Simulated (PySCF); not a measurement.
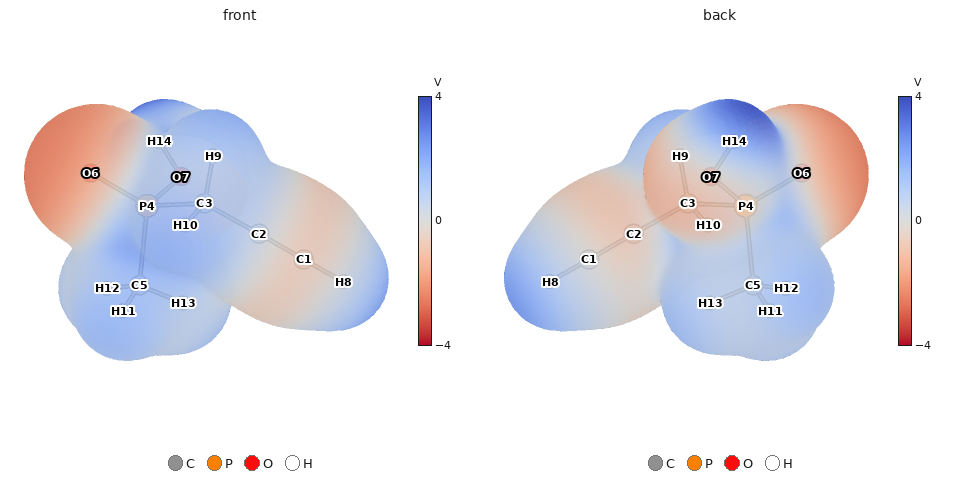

C4H7O2P. The electrostatic potential painted on the density surface at 0.004 e/bohr³, seen from the front and from behind; the colour scale runs from red (negative) to blue (positive).

Geometry: GFN2-xTB.

Level of theory: wB97X-D/def2-SVPD, SCF density, gas phase (PySCF 2.14.0).

Input file:

```
{"job": {"kind": "uv", "xc": "wB97X-D", "basis": "def2-SVPD", "nstates": 8, "ntriplets": 3}, "charge": 0, "multiplicity": 1}
C      2.145282    -0.160033     1.475173
C      1.674733     0.312518     0.481445
C      1.059342     0.862216    -0.697259
P     -0.697726     0.314640    -0.837061
C     -1.487754     0.736065     0.754640
O     -1.381740     0.773704    -2.052811
O     -0.605757    -1.295901    -0.785190
H      2.575601    -0.571302     2.338608
H      1.576055     0.529857    -1.602157
H      1.067003     1.954440    -0.671892
H     -1.464458     1.813596     0.890434
H     -2.521814     0.402237     0.717120
H     -0.963787     0.245194     1.568138
H     -0.975660    -1.637679    -1.601354
```

Launched as:

```sh
OMP_NUM_THREADS=1 python probes_run.py task.json out
```

### Describe the electrostatic potential map.

The most negative region (about −2.3 V) lies over O6, the most positive (about +3.6 V) over H14. O6 is a likely acceptor of a hydrogen bond.

### How polar is the molecule by this calculation?

Its dipole moment is 2.49 D.

Cost: the TDDFT wB97X-D/def2-SVPD run behind this (14 atoms in its input) needed 35 s on one thread of Arm Neoverse V2, with a peak memory of 0.85 GiB. The host was shared with other jobs, which can slow a run.
